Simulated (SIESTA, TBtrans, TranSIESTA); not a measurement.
# V chain with one bond drawn out by 0.9 Å: electron transport, part 4 of 6

Wanted: T(E) and the current-voltage curve of V chain with one bond drawn out by 0.9 Å. The current runs along the third cell vector; the first and last atoms are layers of the leads.

SIESTA 5.4.2, TranSIESTA 5.4.2 and TBtrans 5.4.2; PBE, numerical atomic orbitals (DZP), PseudoDojo norm-conserving files converted to PSML; Green functions with half-infinite leads (the session's first sound run).

So far, conductance (G₀): step 4 (T(E) at 0 V) 1.02.

## Step 8: Transmission and current under bias, bias 0.6 V

This step: PBE, numerical atomic orbitals (DZP), PseudoDojo norm-conserving files converted to PSML; open system by non-equilibrium Green functions (TBtrans 5.4.2).

Contents of TBT.fdf:

```
TS.Voltage 0.6 eV
%block TBT.k
  1 0 0 0.0
  0 1 0 0.0
  0 0 1 0.0
%endblock TBT.k
%block TBT.Contour.line
  from -2.0125 eV to 2.0125 eV
  delta 0.025 eV
  method mid-rule
%endblock TBT.Contour.line
TBT.T.Bulk true
TBT.DOS.Gf true
TBT.T.Eig 3
TBT.Elecs.Eta 0.0001 eV
TBT.DOS.A true
TBT.Current.Orb true
%include DEV.fdf
```

Run with:

```bash
$ OMP_NUM_THREADS=1 mpirun -n 4 tbtrans TBT.fdf > main.tbt0.6.out
```

What it wrote:

```text
[set-up: chosen lines alone; mixer, timer, moment and ruler lines and repeats of a warning are left out throughout]
                           *  WELCOME TO TBtrans  *
reinit: Reading from file TBT.fdf
reinit: System Label: DEV
tbt: Number of transport k-points = 1
tbt: Electronic temperature (reference)             =  300.0000 K
tbt: Voltage                                        =    0.6000 Volts
tbt:           >> Electrodes <<
tbt: >> Left
tbt:   Chemical shift                               =    0.300000 eV
tbt:   Electronic temperature                       =  300.000000 K
[...]
Left principal cell is perfect!
 Right principal cell is perfect!
Region (4): [A]-device
  [ 5 -- 8 ]
  [ 1 -- 4 ]
  [ 5 -- 7 ]
  [ 9 -- 12 ]
  [ 6 -- 8 ]
Region (3): [TRI] device region
tbt: [memory] sum of electrode and sparse: 1.084 MB
tbt: Estimated file size of DEV.TBT_UP.nc: 2.996 MB
[...]
Currents (ensure entire Fermi function window):
Left -> Right, V [V] / I [A]: 0.600000     V / 0.295341E-04 A
Left -> Right, V [V] / P [W]: 0.600000     V / -.889744E-05 W
[...]
tbt: Estimated file size of DEV.TBT_DN.nc: 2.996 MB
[...]
Currents (ensure entire Fermi function window):
Left -> Right, V [V] / I [A]: 0.600000     V / 0.192318E-04 A
Left -> Right, V [V] / P [W]: 0.600000     V / -.580629E-05 W
```

The job ended after 4.2 s (4 MPI ranks of Arm Neoverse V2, shared host; peak memory 0.2 GiB).

Each spin; bias 0.6 V. Transmission against energy, zero at the mean Fermi level:

```csv
energy (eV),up,down
-2.000,0.964,0.326
-1.800,0.951,0.387
-1.600,0.982,0.505
-1.400,1.24,0.674
-1.200,1.46,0.863
-1.150,1.47,0.910
-1.000,1.43,0.979
-0.875,1.36,1.01
-0.800,1.33,0.993
-0.600,1.25,0.945
-0.400,1.21,0.883
-0.200,1.30,0.839
0.000,1.27,0.818
0.200,1.26,0.820
0.400,1.29,0.842
0.575,1.34,0.879
0.600,1.34,0.886
0.800,1.00,0.956
1.000,0.986,0.997
1.200,0.966,0.999
1.400,0.950,1.02
1.600,0.942,1.07
1.800,0.949,1.12
2.000,0.944,1.19
```

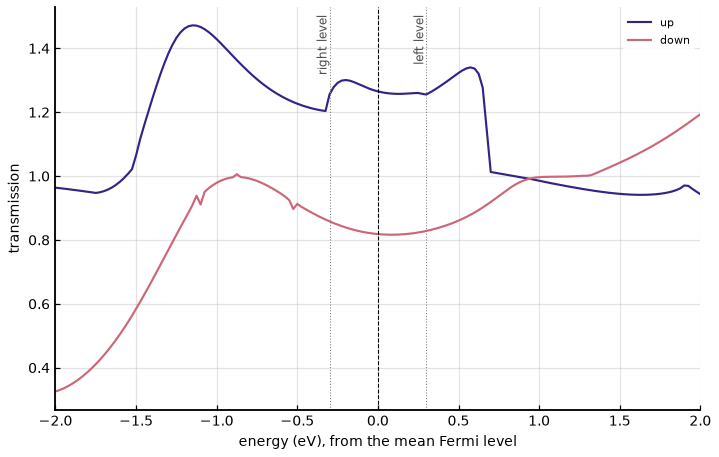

Transmission, plotted against energy.

The current is 48.8 μA for both spins, so I/V is 1.05 G0. TBtrans prints each spin apart. It rests on the potential of the step before, which overshoots the leads' levels, so it shares that doubt.

## Step 9: The open system under bias, bias 0.9 V

This step: PBE, numerical atomic orbitals (DZP), PseudoDojo norm-conserving files converted to PSML; open system by non-equilibrium Green functions (TranSIESTA 5.4.2).

The bias moves on to 0.9 V from the last converged density.

Contents of DEV.fdf:

```
SystemLabel DEV
NumberOfAtoms 12
NumberOfSpecies 1
%block ChemicalSpeciesLabel
  1 23 V
%endblock ChemicalSpeciesLabel
LatticeConstant 1.0 Ang
%block LatticeVectors
  9.000000 0.000000 0.000000
  0.000000 9.000000 0.000000
  0.000000 0.000000 27.300000
%endblock LatticeVectors
AtomicCoordinatesFormat Ang
%block AtomicCoordinatesAndAtomicSpecies
  4.500000 4.500000 1.100000 1
  4.500000 4.500000 3.300000 1
  4.500000 4.500000 5.500000 1
  4.500000 4.500000 7.700000 1
  4.500000 4.500000 9.900000 1
  4.500000 4.500000 12.100000 1
  4.500000 4.500000 15.200000 1
  4.500000 4.500000 17.400000 1
  4.500000 4.500000 19.600000 1
  4.500000 4.500000 21.800000 1
  4.500000 4.500000 24.000000 1
  4.500000 4.500000 26.200000 1
%endblock AtomicCoordinatesAndAtomicSpecies
%block DM.InitSpin
  1 2.00
  2 2.00
  3 2.00
  4 2.00
  5 2.00
  6 2.00
  7 2.00
  8 2.00
  9 2.00
  10 2.00
  11 2.00
  12 2.00
%endblock DM.InitSpin
XC.Functional GGA
XC.Authors PBE
PAO.BasisSize DZP
PAO.EnergyShift 0.01 Ry
PAO.SplitNorm 0.15
Mesh.Cutoff 300 Ry
ElectronicTemperature 300 K
Spin polarized
MaxSCFIterations 120
SCF.MustConverge true
SCF.DM.Tolerance 0.002
SCF.H.Tolerance 0.03 eV
TS.SCF.DM.Tolerance 0.0001
TS.SCF.H.Tolerance 3.675e-04 Ry
SCF.Mixer.Method Pulay
SCF.Mixer.Weight 0.05
SCF.Mixer.History 4
WriteMullikenPop 1
%block kgrid.MonkhorstPack
  1 0 0 0.0
  0 1 0 0.0
  0 0 6 0.0
%endblock kgrid.MonkhorstPack
%block TS.Elecs
  Left
  Right
%endblock TS.Elecs
%block TS.Elec.Left
  HS ELEC.TSHS
  DM-init bulk
  chemical-potential Left
  semi-inf-direction -A3
  electrode-position 1
  bulk true
  Eta 0.0001 eV
  Out-of-core true
  tbt.Out-of-core false
%endblock TS.Elec.Left
%block TS.Elec.Right
  HS ELEC.TSHS
  DM-init bulk
  chemical-potential Right
  semi-inf-direction +A3
  electrode-position end -1
  bulk true
  Eta 0.0001 eV
  Out-of-core true
  tbt.Out-of-core false
%endblock TS.Elec.Right
%block TS.ChemPots
  Left
  Right
%endblock TS.ChemPots
%block TS.ChemPot.Left
  mu V/2
  contour.eq
    begin
      C-Left
      T-Left
    end
%endblock TS.ChemPot.Left
%block TS.Contour.C-Left
  part circle
  from -90.0 eV + V/2 to -10 kT + V/2
  points 40
  method g-legendre
%endblock TS.Contour.C-Left
%block TS.Contour.T-Left
  part tail
  from prev to inf
  points 10
  method g-fermi
%endblock TS.Contour.T-Left
%block TS.ChemPot.Right
  mu -V/2
  contour.eq
    begin
      C-Right
      T-Right
    end
%endblock TS.ChemPot.Right
%block TS.Contour.C-Right
  part circle
  from -90.0 eV - V/2 to -10 kT - V/2
  points 40
  method g-legendre
%endblock TS.Contour.C-Right
%block TS.Contour.T-Right
  part tail
  from prev to inf
  points 10
  method g-fermi
%endblock TS.Contour.T-Right
TS.Elecs.Neglect.Principal true
TS.Contours.Eq.Pole 2.5 eV
%block TS.Contours.nEq
  neq
%endblock TS.Contours.nEq
%block TS.Contour.nEq.neq
  part line
  from -|V|/2 - 5 kT to |V|/2 + 5 kT
  delta 0.02 eV
  method mid-rule
%endblock TS.Contour.nEq.neq
SaveElectrostaticPotential true
DM.UseSaveDM true
SolutionMethod transiesta
TS.Voltage 0.9 eV
TS.SCF.dQ.Converge false
TS.Contours.nEq.Eta 0.005 eV
```

Run with:

```bash
$ OMP_NUM_THREADS=1 mpirun -n 4 siesta DEV.fdf > main.scf0.9.out
```

What it wrote:

```text
[...]
initatomlists: Number of atoms, orbitals, and projectors:     12   228   216
siesta: k-grid: Number of k-points = 4
ts: Voltage                                         =    0.9000 Volts
Attempting to read DM, EDM from TSDE file... Succeeded...
InitMesh: MESH = 96 x 96 x 288 = 2654208
[...]
iscf     Eharris(eV)        E_KS(eV)     FreeEng(eV)     dDmax    Ef(eV) dHmax(eV)
[...]
ts-scf:   84   -30890.468268   -30890.468674   -30890.468674  0.000559 -3.134239  0.002936
ts-q:    51.234    50.966     1.003    50.966     0.772 -0.252E-01  0.198E+02
[...]
ts-q:    51.234    50.966     1.003    50.966     0.772 -0.251E-01  0.198E+02
ts-scf:   87   -30890.468479   -30890.468357   -30890.468357  0.000039 -3.134239  0.003619
[...]
SCF Convergence by DM+H criterion
max |DM_out - DM_in|         :     0.0000394304
max |H_out - H_in|      (eV) :     0.0036190396
     Q(TS) - Q(dev)          :    -0.0251319640
SCF cycle converged after 87 iterations
Total charge                  [Q]  :     87.88837     68.08650    155.97487
Excess charge                [dQ]  : -2.51320E-02
siesta:         Total =  -24033.524940
siesta:         Fermi =      -3.134239
dhscf: Vacuum level (max, mean) =    0.256270   -0.243068 eV
Job completed
```

It took 93 s on 4 MPI ranks; peak memory 1.1 GiB.

The potential energy less that at 0 V, bias 0.9 V oscillates, so the rows of the table below give means over windows of 2 Å about each position, cut where the curve ends. Its maxima inside the range that stand out by 2 % of the span (Å: eV): 8.6: 0.560, 11.8: 0.403, 16.2: -0.281. Its minima: 11.1: 0.317, 15.3: -0.386, 18.6: -0.621.

Electrostatic, mean over the points within 1.5 Å of the atoms' projections. Table of potential energy less that at 0 V, bias 0.9 V by z; means over each step:

```csv
z (Å),"potential energy less that at 0 V, bias 0.9 V (eV)"
0,0.449
2,0.448
4,0.449
6,0.470
8,0.533
10,0.426
12,0.331
14,-0.112
16,-0.336
18,-0.530
20,-0.542
22,-0.473
24,-0.455
26,-0.452
```

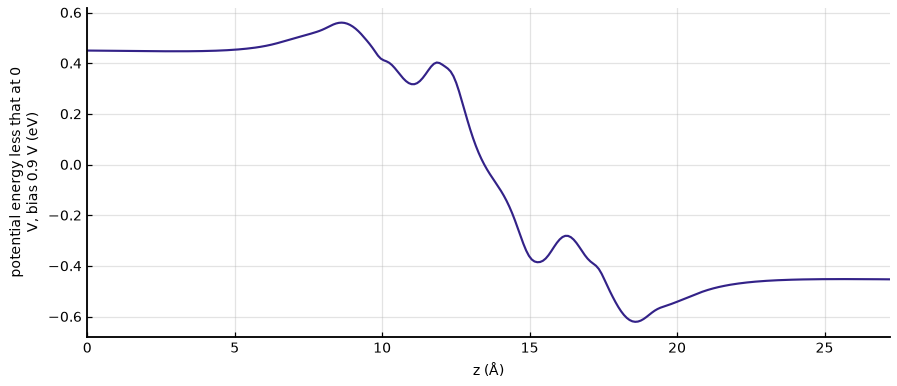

Potential energy less that at 0 V, bias 0.9 V against z.

The open region is not held to a fixed charge; it ends 0.025 electron under neutrality, which is small. The potential overshoots the leads' levels inside the junction.

## Step 10: Transmission and current under bias, bias 0.9 V

This step: PBE, numerical atomic orbitals (DZP), PseudoDojo norm-conserving files converted to PSML; open system by non-equilibrium Green functions (TBtrans 5.4.2).

Edit TBT.fdf of step 8 so:

```diff
@@ -1,2 +1,2 @@
-TS.Voltage 0.6 eV
+TS.Voltage 0.9 eV
 %block TBT.k
```

Run with:

```bash
$ OMP_NUM_THREADS=1 mpirun -n 4 tbtrans TBT.fdf > main.tbt0.9.out
```

What it wrote:

```text
[set-up: chosen lines alone; mixer, timer, moment and ruler lines and repeats of a warning are left out throughout]
                           *  WELCOME TO TBtrans  *
reinit: Reading from file TBT.fdf
reinit: System Label: DEV
tbt: Number of transport k-points = 1
tbt: Electronic temperature (reference)             =  300.0000 K
tbt: Voltage                                        =    0.9000 Volts
tbt:           >> Electrodes <<
tbt: >> Left
tbt:   Chemical shift                               =    0.450000 eV
tbt:   Electronic temperature                       =  300.000000 K
[...]
Left principal cell is perfect!
 Right principal cell is perfect!
Region (4): [A]-device
  [ 5 -- 8 ]
  [ 1 -- 4 ]
  [ 5 -- 7 ]
  [ 9 -- 12 ]
  [ 6 -- 8 ]
Region (3): [TRI] device region
tbt: [memory] sum of electrode and sparse: 1.084 MB
tbt: Estimated file size of DEV.TBT_UP.nc: 2.996 MB
[...]
Currents (ensure entire Fermi function window):
Left -> Right, V [V] / I [A]: 0.900000     V / 0.443483E-04 A
Left -> Right, V [V] / P [W]: 0.900000     V / -.198313E-04 W
[...]
tbt: Estimated file size of DEV.TBT_DN.nc: 2.996 MB
[...]
Currents (ensure entire Fermi function window):
Left -> Right, V [V] / I [A]: 0.900000     V / 0.296886E-04 A
Left -> Right, V [V] / P [W]: 0.900000     V / -.134662E-04 W
```

Run time: 4.2 s. Hardware: 4 MPI ranks; peak memory 0.2 GiB.

Each spin; bias 0.9 V. Transmission against energy, zero at the mean Fermi level:

```csv
energy (eV),up,down
-2.000,0.971,0.407
-1.800,0.962,0.432
-1.600,0.950,0.541
-1.400,1.01,0.706
-1.200,1.29,0.887
-1.000,1.41,0.979
-0.875,1.39,0.997
-0.800,1.36,0.994
-0.600,1.29,0.954
-0.400,1.25,0.897
-0.200,1.23,0.852
-0.075,1.31,0.837
0.000,1.30,0.832
0.200,1.26,0.835
0.400,1.30,0.859
0.600,1.02,0.906
0.800,1.00,0.949
1.000,0.983,0.964
1.200,0.966,0.986
1.400,0.953,1.02
1.600,0.952,1.07
1.800,0.968,1.12
2.000,0.910,1.17
```

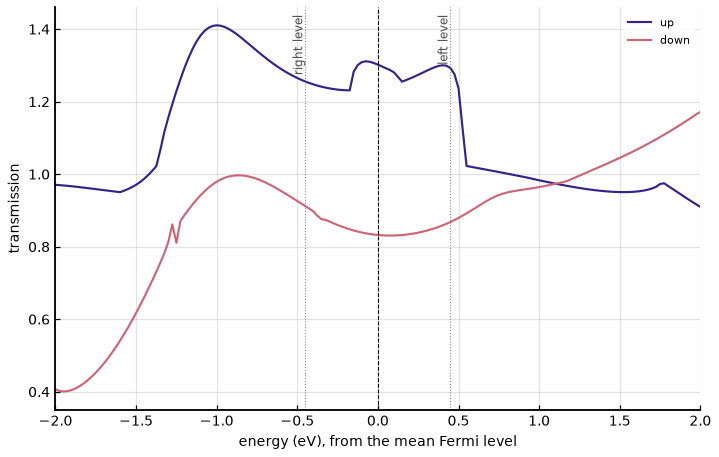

Transmission, plotted against energy.

The current is 74.0 μA for both spins, so I/V is 1.06 G0. TBtrans prints each spin apart. It rests on the potential of the step before, which overshoots the leads' levels, so it shares that doubt.

## Step 11: The series together

The series side by side:

```csv
bias (V),"current (A, both spins)"
0.3,2.39e-5
0.6,4.88e-5
0.9,7.40e-5
```

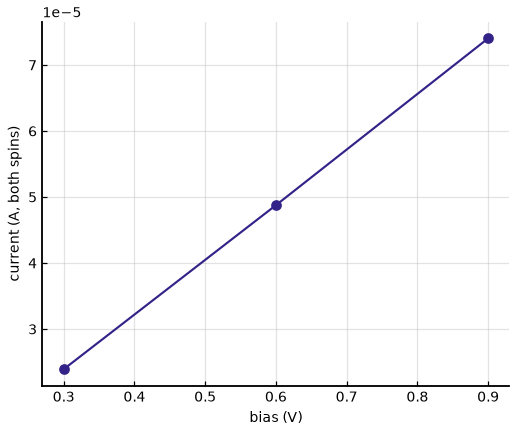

The series as plots.

The runs together, line up. Transmission, up against energy, zero at the mean Fermi level:

```csv
energy (eV),0.3,0.6,0.9
-2.000,0.957,0.964,0.971
-1.800,0.949,0.951,0.962
-1.600,1.14,0.982,0.950
-1.400,1.53,1.24,1.01
-1.275,1.59,1.41,1.19
-1.200,1.57,1.46,1.29
-1.150,1.54,1.47,1.35
-1.000,1.42,1.43,1.41
-0.800,1.30,1.33,1.36
-0.600,1.22,1.25,1.29
-0.400,1.33,1.21,1.25
-0.350,1.34,1.21,1.24
-0.200,1.28,1.30,1.23
0.000,1.24,1.27,1.30
0.200,1.24,1.26,1.26
0.400,1.28,1.29,1.30
0.575,1.36,1.34,1.02
0.600,1.38,1.34,1.02
0.750,1.46,1.01,1.01
0.800,1.40,1.00,1.00
1.000,0.988,0.986,0.983
1.200,0.967,0.966,0.966
1.400,0.949,0.950,0.953
1.600,0.937,0.942,0.952
1.800,0.936,0.949,0.968
2.000,0.957,0.944,0.910
```

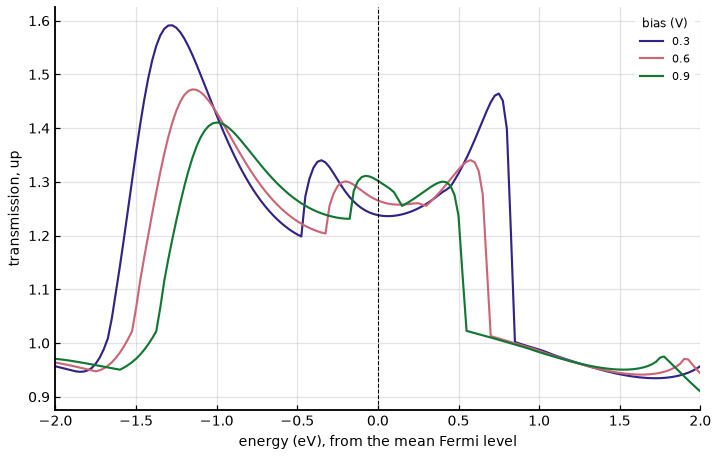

Transmission, up against energy.

## Step 12: The open system under bias, bias 1.2 V

This step: PBE, numerical atomic orbitals (DZP), PseudoDojo norm-conserving files converted to PSML; open system by non-equilibrium Green functions (TranSIESTA 5.4.2).

The bias moves on to 1.2 V from the last converged density.

Edit DEV.fdf of step 9 so:

```diff
@@ -148,3 +148,3 @@
 SolutionMethod transiesta
-TS.Voltage 0.9 eV
+TS.Voltage 1.2 eV
 TS.SCF.dQ.Converge false
```

Run with:

```bash
$ OMP_NUM_THREADS=1 mpirun -n 4 siesta DEV.fdf > main.scf1.2.out
```

What it wrote:

```text
[set-up: chosen lines alone; mixer, timer, moment and ruler lines and repeats of a warning are left out throughout]
                           *  WELCOME TO SIESTA  *
reinit: Reading from file DEV.fdf
reinit: System Label: DEV
Semicore shell(s) with  8 electrons included in the valence for V
# WARNING: This information might be incomplete!
siesta: System type = chain
initatomlists: Number of atoms, orbitals, and projectors:     12   228   216
redata: Spin configuration                          = collinear
redata: Mesh Cutoff                                 =   300.0000 Ry
redata: Max. number of SCF Iter                     =      120
Total number of electrons:   156.000000
siesta: k-grid: Number of k-points = 4
ts: Voltage                                         =    1.2000 Volts
ts: Electronic temperature                          =  300.000000 K
ts: Solution method                                 =    BTD
ts:           >> Electrodes <<
ts: >> Left
ts:   Semi-infinite direction for electrode         = negative wrt. E3
ts:   Chemical shift                                =    0.600000 eV
ts:   Electronic temperature                        =  300.000000 K
ts:   Bulk H, S in electrode region                 =    T
ts: >> Right
ts:   Semi-infinite direction for electrode         = positive wrt. E3
ts:   Chemical shift                                =   -0.600000 eV
ts:   Electronic temperature                        =  300.000000 K
ts:   Bulk H, S in electrode region                 =    T
ts:            >> Residual contour <<
ts:    Number of poles                              =   16
ts:    Number of poles                              =   16
ts:          >> Equilibrium contour <<
ts:         >> non-Equilibrium contour <<
 Left principal cell is perfect!
 Right principal cell is perfect!
Attempting to read DM, EDM from TSDE file... Succeeded...
                     *  WELCOME TO TRANSIESTA  *
InitMesh: MESH = 96 x 96 x 288 = 2654208
InitMesh: Mesh cutoff (required, used) =   300.000   307.583 Ry
[...]
transiesta: Charge distribution, target =    156.00000
Total charge                  [Q]  :     87.88837     68.08649    155.97486
Device                        [D]  :     29.22112     22.01254
Left                          [E1] :    28.70102     22.26520
Left                 / device [C1] :     0.49981      0.50327
Right                         [E2] :    28.70102     22.26520
Right                / device [C2] :     0.20059      0.57131
Other                         [O]  :      0.56482      0.46897
Excess charge                [dQ]  : -2.51410E-02
ts-q:         D        E1        C1        E2        C2         dQ    Qup-Qdn
ts-q:    51.043    50.966     1.028    50.966     0.036 -0.926E+00  0.192E+02
[...]
iscf     Eharris(eV)        E_KS(eV)     FreeEng(eV)     dDmax    Ef(eV) dHmax(eV)
ts-scf:    1   -30863.157591   -30878.556968   -30878.556968  0.453229 -3.134239  9.620885
ts-q:    54.094    50.966     1.023    50.966     1.149  0.323E+01  0.222E+02
ts-scf:    2   -30819.479412   -30883.319424   -30883.319424  0.435330 -3.134239 32.563013
[... further lines left out ...]
ts-scf:  118   -30890.212640   -30890.211587   -30890.211587  0.004516 -3.134239  0.009446
ts-q:    51.290    50.966     1.015    50.966     0.700 -0.285E-01  0.199E+02
ts-scf:  119   -30890.209040   -30890.210315   -30890.210315  0.005284 -3.134239  0.011471
ts-q:    51.290    50.966     1.015    50.966     0.700 -0.284E-01  0.199E+02
ts-scf:  120   -30890.213668   -30890.211967   -30890.211967  0.006273 -3.134239  0.010850
SCF_NOT_CONV: SCF did not converge in maximum number of steps (required).
[...]
Stopping Program from Node:    0
```

Elapsed: 2.2 min, on 4 MPI ranks; peak memory 1.2 GiB.

The run stopped without converging, so none of its numbers is a property of the system.

Under bias the cycle did not settle; smaller steps in voltage or gentler mixing are the usual cure. The sweep ends here.

## Step 13: The I-V curve

This step: PBE, numerical atomic orbitals (DZP), PseudoDojo norm-conserving files converted to PSML; open system by non-equilibrium Green functions (SIESTA post-processed).

The currents of all voltages are gathered, beside the estimate that a fixed zero-bias T(E) would give.

The current through one cell, both spins by bias:

```csv
bias (V),self-consistent (μA),from the zero-bias transmission (μA)
0.000,0,0
0.300,23.9,23.8
0.600,48.8,48.0
0.900,74.0,73.4
```

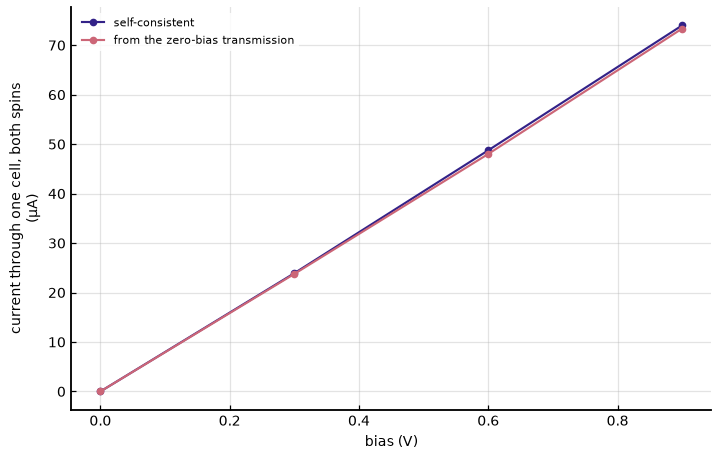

Current through one cell, both spins against bias.

(Continued in part 5 of 6.)

[Logs are printed without paths, hosts, clocks, repeated set-up lines and the standing remarks that a program may print on its own settings, such as how far it seeks lower states.]

[Hosts, paths, dates, database ids (printed as entryN), source tags and the programs' standing remarks are cut or masked in the printed files.]

[The hand estimate by Mott's formula is printed only where it lies within 25 % of the full integral.]
